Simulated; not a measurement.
# Band gap of WSO (2H monolayer (Janus)) from density functionals to GW, part 2 of 2

What gap does each level of theory give for WSO (2H monolayer (Janus)), and in what time?

Density functionals, hybrids and G0W0, plane waves, PAW. Known limits of the many-body steps: finite bands, screening cutoff and k mesh; no spin-orbit coupling in G0W0; screening cutoff under 40 eV in some runs; crude mesh.

So far. Step 5 (HSE06 on the 6×6×1 mesh): Over mesh and listed points the gap is 2.139 eV, from k = Γ to k = (0.333, 0.333, 0.000). The least direct gap found is 3.117 eV, at k = (0.050, 0.000, 0.000). HSE06 against PBE: 2.139 − 1.553 = +0.586 eV. The runs also differ in mesh (9×9×1 and 6×6×1), so how much of this comes from the functional alone is not known. The program's warnings for this run: metallic iterate; xc potential rough in thin density.

In doubt: masses and optical values from hybrid runs of this build are listed as unsure, which bears on the screening that GW takes from such a start.

### Step 7. G0W0@PBE, 6×6×1 mesh, 436 empty bands, screening to 90 eV, PAW set soft_1 files

G0W0 replaces the xc potential by a self-energy built once from the orbitals of the start. Levels are corrected in the window of bands that the input names, at points of the mesh.

This step: G0W0 on PBE, plane waves, PAW; PAW set soft_1.

Input file input.yaml:

```yaml
crystal:
  lattice:
    - [3.0054232082, 0.0, 0.0]
    - [-1.5027116041, 2.6027728474, 0.0]
    - [0.0, 0.0, 28.8]
  atoms:
    - { symbol: W, position: [0.3333333333, 0.6666666667, 0.5081420806] }
    - { symbol: O, position: [0.6666666667, 0.3333333333, 0.5486219072] }
    - { symbol: S, position: [0.6666666667, 0.3333333333, 0.4513780928] }
  periodic: [true, true, false]
kpoints:
  mp_grid: { grid: [6, 6, 1] }
hamiltonian:
  xc: pbe
  pseudopotentials: { kind: paw, paw: { folder: soft_1 } }
scf:
  occupations: { method: fixed }
  convergence: { dr2_threshold: 1.0e-10 }
gw:
  n_empty_bands: 436
  ecut_chi: 90.0
  qp_bands: [v2, c2]
  qp_kpoints: band_edges
  screening: { model: contour_deformation }
```

Started as:

```console
$ dft run input.yaml --threads 4 --pin off --max-ram 17510MiB --backend cpu --events-out ev --progress --plain --runs-dir out
```

Numbers of over 12 decimals in the logs are rounded to 6 here.

What it wrote:

```text
[...]
Crystal: 3 atoms, lattice volume = 225.286 Å³
Basis set: ecut = 420 eV, 4249 PW (Γ)
Bands: 17, of which v1, the nominal top of the filled ones, is band 13 counted from 1 (12 counted from 0)
Symmetry: 6 space group operations
[...]
k-points: 7 of 36 (time reversal used)
[...]
1    15     -3.3060   -16.0770    -3.7308   -20.5565  0.7316    -2.5428    -2.5574  root
[...]
6    12     -8.8183   -22.6662     3.6843   -18.5404  0.6971    -9.2656    -9.2598  root
     6    13     -6.5573   -20.0562     0.8984   -18.8674  0.7419    -6.8493    -6.8477  root
     6    14     -4.0577   -16.2960    -3.7113   -20.6418  0.7397    -3.4142    -3.4234  root
     6    15     -2.4784   -13.5900    -4.3247   -18.6833  0.7332    -1.6905    -1.7098  root
[key lines of the parts left out:]
SCF converged after 15 iterations
Free energy (F): -11856.779041 eV
Fermi energy:    -5.611191 eV
```

Elapsed: 93 s, on 4 threads of Intel Xeon 6975P-C (Granite Rapids), shared host; peak memory 3.5 GiB.

Numbers from this step:

| Property | Result |
| --- | --- |
| bands summed | 449 |
| plane waves in the screening matrix | 447 |
| G0W0 gap over the corrected points | 2.393 eV |
| k of the valence top | 0, 0, 0 |
| k of the conduction bottom | 0.3333, 0.3333, 0 |
| starting gap on the mesh | 1.553 eV |
| Z at the valence top | 0.7346 |
| Z at the conduction bottom | 0.7397 |
| least direct G0W0 gap over the corrected points | 3.358 eV |

Over all 7 irreducible mesh points the G0W0 gap is 2.393 eV, from k = Γ to k = (0.333, 0.333, 0.000). The PBE gap of this run on the mesh is 1.553 eV. The two states that bound the G0W0 gap lie that far apart at the start, so the correction of the gap is 2.393 − 1.553 = +0.840 eV. The program's warnings for this run: metallic iterate.

### Step 8. G0W0@HSE06, 6×6×1 mesh, 202 empty bands, screening to 54 eV, PAW set soft_1 files

This step: G0W0 on HSE06, plane waves, PAW; PAW set soft_1.

input.yaml, as its differences from that of step 7:

```diff
@@ -13,3 +13,3 @@
 hamiltonian:
-  xc: pbe
+  xc: hse06
   pseudopotentials: { kind: paw, paw: { folder: soft_1 } }
@@ -17,6 +17,5 @@
   occupations: { method: fixed }
-  convergence: { dr2_threshold: 1.0e-10 }
 gw:
-  n_empty_bands: 436
-  ecut_chi: 90.0
+  n_empty_bands: 202
+  ecut_chi: 54.0
   qp_bands: [v2, c2]
```

What it wrote:

```text
[...]
Crystal: 3 atoms, lattice volume = 225.286 Å³
Basis set: ecut = 420 eV, 4249 PW (Γ)
Bands: 17, of which v1, the nominal top of the filled ones, is band 13 counted from 1 (12 counted from 0)
Symmetry: 6 space group operations
[...]
k-points: 7 of 36 (time reversal used)
[...]
1    14     -3.3788   -14.0694    -3.3302   -18.1552  0.7765    -2.6130    -2.6232  root
     1    15     -3.1127   -15.7876    -3.3521   -19.9822  0.7680    -2.2567    -2.2701  root
[...]
6    12     -9.8824   -22.3324     3.4279   -19.2064  0.7401    -9.5824    -9.5806  root
     6    13     -7.1424   -19.9428     1.0294   -19.1126  0.7761    -6.9438    -6.9433  root
     6    14     -4.0073   -16.1486    -3.2794   -20.2244  0.7751    -3.2003    -3.2109  root
     6    15     -2.1376   -13.1082    -3.8927   -17.7275  0.7699    -1.3996    -1.4111  root
[key lines of the parts left out:]
Free energy (F): -11857.797653 eV
Fermi energy:    -6.146527 eV
```

Run time: 73 s. Hardware: 4 threads; peak memory 2.6 GiB; 4.1 min of CPU time.

This step gave:

* bands summed: 215
* plane waves in the screening matrix: 197
* G0W0 gap over the corrected points: 2.684 eV
* k of the valence top: 0, 0, 0
* k of the conduction bottom: 0.3333, 0.3333, 0
* starting gap on the mesh: 2.139 eV
* Z at the valence top: 0.7724
* Z at the conduction bottom: 0.7751
* least direct G0W0 gap over the corrected points: 3.732 eV

Over all 7 irreducible mesh points the G0W0 gap is 2.684 eV, from k = Γ to k = (0.333, 0.333, 0.000). The HSE06 gap of this run on the mesh is 2.139 eV. The two states that bound the G0W0 gap lie that far apart at the start, so the correction of the gap is 2.684 − 2.139 = +0.545 eV. G0W0@HSE06 against G0W0@PBE with 215 bands (a further run, in the table below): 2.684 − 2.436 = +0.248 eV, with the same mesh, files and cutoffs, and both edges at the same k points. The program's warnings for this run: metallic iterate.

### Step 9. The ladder

Each gap is the least one over the points named; times are wall times on shared hosts, not benchmarks. A G0W0 time includes the run's own self-consistent start. Runs with listed points see these and the mesh alone, so an edge that moves elsewhere is missed. Rows marked * are further runs, not shown as steps, whose inputs differ from the G0W0 step on the same start in the columns given; solver thresholds can differ too.

| level | mesh | files, cutoff | bands summed, screening | points | gap (eV) | valence top | conduction bottom | least direct gap (eV) | time |
| --- | --- | --- | --- | --- | --- | --- | --- | --- | --- |
| PBE | 9×9×1 | soft_1 PAW, 420 eV | - | mesh and path | 1.553 | Γ | (0.333, 0.333, 0.000) | 2.327 | 2.7 s |
| PBE+SOC | 9×9×1 | soft_1 PAW, 420 eV | - | mesh and path | 1.520 | Γ | (0.333, 0.333, 0.000) | 2.183 | 13 s |
| r2SCAN | 9×9×1 | soft_1 PAW, 500 eV | - | mesh and listed points | 1.660 | Γ | (0.333, 0.333, 0.000) | 2.538 | 3.9 s |
| HSE06 | 6×6×1 | soft_1 PAW, 420 eV | - | mesh and listed points | 2.139 | Γ | (0.333, 0.333, 0.000) | 3.117 | 26 s |
| PBE0 | 6×6×1 | soft_1 PAW, 420 eV | - | mesh and listed points | 2.820 | Γ | (0.333, 0.333, 0.000) | 3.819 | 26 s |
| G0W0@PBE* | 6×6×1 | soft_1 PAW, 420 eV | 84, 27 eV | all 7 irreducible mesh points | 2.633 | Γ | (0.333, 0.333, 0.000) | 3.456 | 6.7 s |
| G0W0@PBE* | 6×6×1 | soft_1 PAW, 420 eV | 215, 54 eV | all 7 irreducible mesh points | 2.436 | Γ | (0.333, 0.333, 0.000) | 3.375 | 19 s |
| G0W0@PBE | 6×6×1 | soft_1 PAW, 420 eV | 449, 90 eV | all 7 irreducible mesh points | 2.393 | Γ | (0.333, 0.333, 0.000) | 3.358 | 93 s |
| G0W0@PBE* | 6×6×1 | soft_1 PAW, 420 eV | 815, 135 eV | all 7 irreducible mesh points | 2.406 | Γ | (0.333, 0.333, 0.000) | 3.364 | 5.3 min |
| G0W0@PBE* | 9×9×1 | soft_1 PAW, 420 eV | 215, 54 eV | 10 of 12 irreducible mesh points | 2.438 | Γ | (0.333, 0.333, 0.000) | 3.363 | 59 s |
| G0W0@PBE* | 3×3×1 | soft_1 PAW, 420 eV | 215, 54 eV | all 3 irreducible mesh points | 2.293 | Γ | (0.333, 0.333, 0.000) | 3.215 | 5.2 s |
| G0W0@HSE06 | 6×6×1 | soft_1 PAW, 420 eV | 215, 54 eV | all 7 irreducible mesh points | 2.684 | Γ | (0.333, 0.333, 0.000) | 3.732 | 73 s |

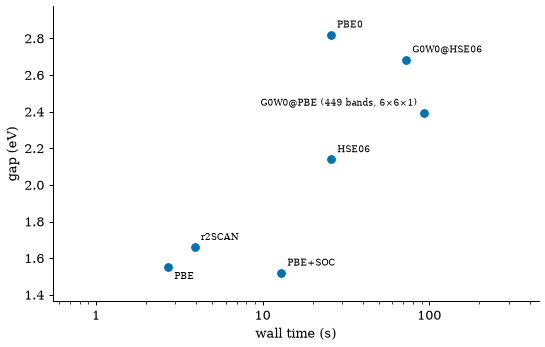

Gap against wall time for the runs shown as steps.

### Step 10. Summary of results

```
PBE, over mesh and path                                         : 1.553 eV
PBE+SOC, over mesh and path                                     : 1.520 eV
r2SCAN, over mesh and listed points                             : 1.660 eV
HSE06, over mesh and listed points                              : 2.139 eV
PBE0, over mesh and listed points                               : 2.820 eV
G0W0@PBE (449 bands, 6×6×1), over all 7 irreducible mesh points : 2.393 eV
G0W0@HSE06, over all 7 irreducible mesh points                  : 2.684 eV
known limits                                                    : finite bands, screening cutoff and k mesh; no spin-orbit coupling in G0W0; screening cutoff under 40 eV in some runs; crude mesh
```

What this shows: The rows run from 1.520 eV (PBE+SOC) to 2.820 eV (PBE0). They differ in mesh, plane-wave cutoff, bands and screening cutoff of G0W0 and the points over which the gap was sought as well as in level, so only pairs that share these are like for like. PBE+SOC against PBE: 1.520 − 1.553 = −0.033 eV, with the same mesh, set of files (read in its fully relativistic form for the spin-orbit run) and cutoff, and both edges at the same k points. PBE0 against HSE06: 2.820 − 2.139 = +0.681 eV, with the same mesh, files and cutoff, and both edges at the same k points. G0W0@HSE06 against G0W0@PBE with 215 bands: 2.684 − 2.436 = +0.248 eV, with the same mesh, files and cutoffs, and both edges at the same k points. G0W0@PBE (449 bands, 6×6×1) moves the gap of its own start on the mesh by 2.393 − 1.553 = +0.840 eV, between the same two levels. Both edges that PBE shows over mesh and path lie at k points where levels were corrected. Levels at other points were not corrected, so a lower G0W0 gap elsewhere in the zone is not ruled out. G0W0@HSE06 moves the gap of its own start on the mesh by 2.684 − 2.139 = +0.545 eV, between the same two levels. Both edges that HSE06 shows over mesh and listed points lie at k points where levels were corrected. Levels at other points were not corrected, so a lower G0W0 gap elsewhere in the zone is not ruled out. What spin-orbit coupling does to the G0W0 levels was not computed, so no sum with the G0W0 gap is formed. For G0W0@PBE: from 84 bands and 27 eV to 815 bands and 135 eV the gap moves by 2.406 − 2.633 = −0.227 eV (rung by rung 2.633, 2.436, 2.393, 2.406 eV); bands and screening cutoff rise together, so their parts are not told apart. The gap turns back along the series (2.633, 2.436, 2.393, 2.406 eV), so no line is drawn and the limit is not known. The other G0W0 rows are shown at one basis each (215 bands), so their distance from the limit is not known here. With the 9×9×1 mesh in place of the 6×6×1 mesh and all else as in the G0W0@PBE row with 215 bands, the gap differs by 2.438 − 2.436 = +0.002 eV, and that of the start by 1.553 − 1.553 = +0.000 eV. With the 3×3×1 mesh in place of the 6×6×1 mesh and all else as in the G0W0@PBE row with 215 bands, the gap differs by 2.293 − 2.436 = −0.143 eV, and that of the start by 1.564 − 1.553 = +0.011 eV. For G0W0@PBE (449 bands, 6×6×1): the program's warnings for this run: metallic iterate. For G0W0@HSE06: the program's warnings for this run: metallic iterate. For the further run with 84 bands on the 6×6×1 mesh, the program warns: metallic iterate. For the further run with 215 bands on the 6×6×1 mesh, the program warns: metallic iterate. For the further run with 815 bands on the 6×6×1 mesh, the program warns: metallic iterate. For the further run with 215 bands on the 9×9×1 mesh, the program warns: metallic iterate. For the further run with 215 bands on the 3×3×1 mesh, the program warns: metallic iterate. The G0W0 runs are scalar-relativistic. G0W0 is shown with one set of atomic data (soft_1 PAW), so the error from the files is not known here. A screening cutoff under 40 eV is crude: G0W0@PBE with 84 bands at 27 eV. The 3×3×1 mesh is crude for this cell: the images of its supercell lie only 9 Å apart.

[Paths, hosts, dates, memory and timing lines, banners, echoed tables and standing remarks are left out of the program output.]

[Logs are printed without paths, hosts, clocks, repeated set-up lines and the standing remarks that a program may print on its own settings, such as how far it seeks lower states.]

[Runs of the session that timed out or met a known fault of the program may be left out.]

[Cells called generated may have been cut or substituted from an entry of the Crystallography Open Database or the Materials Project.]

[Hosts, paths, dates, database ids (printed as entryN), source tags and the programs' standing remarks are cut or masked in the printed files.]
